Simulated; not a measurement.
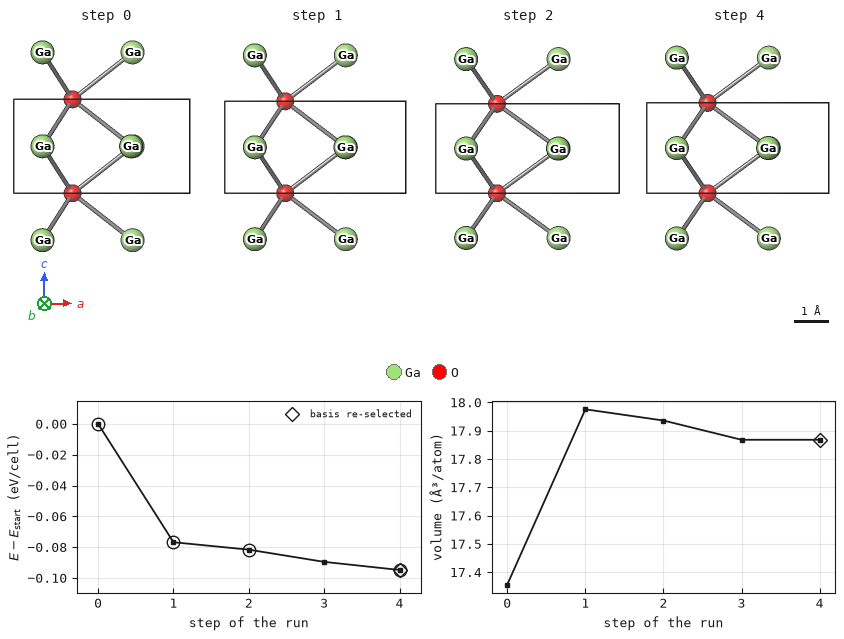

Frames of a relaxation of crystalline Ga4O (a generated structure, set up in P-6m2) (coarse preliminary run), marked on the history of the run. A ball-and-stick model of the cell of the calculation, seen along the b axis.

All numbers below come from DFT PBE, scalar-relativistic, plane waves, PAW.

Input file:
```yaml
crystal:
  lattice:
    - [6.0053317635, 0.0, 0.0]
    - [-3.0026658817, 5.2007698653, 0.0]
    - [0.0, 0.0, 2.7786294585]
  atoms:
    - { symbol: Ga, position: [0.1625743836, 0.8374256164, 0.5] }
    - { symbol: Ga, position: [0.1625743836, 0.3251487672, 0.5] }
    - { symbol: Ga, position: [0.6748512328, 0.8374256164, 0.5] }
    - { symbol: Ga, position: [0.6666666667, 0.3333333333, 0.5] }
    - { symbol: O, position: [0.3333333333, 0.6666666667, 0.0] }
basis:
  ecutwfc: 420
kpoints:
  mp_grid: { grid: [3, 3, 6] }
hamiltonian:
  xc: pbe
scf:
  occupations: { method: gaussian, width: 0.1 }
  lower_state_search: "off"
output:
  forces: true
  stress: true
  eigenvalues: true
relax:
  adjacent_minimum: "off"
  f_tol: 0.04
  max_steps: 70
  cell: { stress_tol: 0.4 }
```

Run as
```bash
dft run input.yaml --threads 1 --pin off --max-ram 2560MiB --backend cpu --events-out ev --progress --plain --runs-dir out
```

Question: Describe the path.

Answer: Over 3 accepted moves (4 points after the start) the energy falls by 94.8 meV per cell of the calculation. Largest force component: 0.15 eV/Å at the start, 0.0029 eV/Å at the end. The pressure goes from 0.70 to 0.03 GPa. At 1 point the geometry stayed and the basis and grid were re-selected for the new cell (energy shift of 5.2 meV per cell of the calculation at most each time). The largest moves relative to the cell, 0.024 Å, are those of Ga1, Ga2 and Ga3. Ga2 goes along [1 2 0]. O stays in place. Cell: a = b 6.005 → 6.212 Å (+3.4 %), c 2.779 → 2.674 Å (−3.8 %). Volume +2.9 %. Bond angles that change, for instance: Ga1–O5–Ga1 76.1° → 72.8°, O5–Ga3–O5 76.1° → 72.8°, Ga1–O5–Ga2 86.0° → 88.4°. The space group stays P-6m2 (No. 187). Energy changes below include the shifts from bases selected anew. From step 0 to 1: Ga atoms move most (0.03 Å), volume +3.6 %, energy −76.8 meV per cell of the calculation. From step 1 to 2: volume −0.2 %, energy −4.8 meV per cell of the calculation. From step 2 to 4: volume −0.4 %, energy −13.2 meV per cell of the calculation.

```tsv
step	E − E(0), meV/atom	largest force component, eV/Å	pressure, GPa	volume, Å³/atom	note
0	0.00	0.1484	0.70	17.357	
1	-15.36	0.0663	-0.37	17.976	
2	-16.32	0.0425	0.04	17.936	
3	-17.91	0.0021	-0.05	17.868	
4	-18.95	0.0029	0.03	17.868	same geometry, new basis
```

Limits of the set-up: the k-point mesh may be coarse for a cell with partly filled bands; without a dispersion correction the spacing of layers or molecules that only dispersion holds together is unreliable.

Timing: the PBE cell relaxation behind this (5 atoms in its input) took 41 s (wall time) on one thread of Intel Xeon at 2.5 GHz (Skylake/Cascade Lake), with a peak memory of 0.36 GiB. The host was shared with other jobs. The program was a development build.
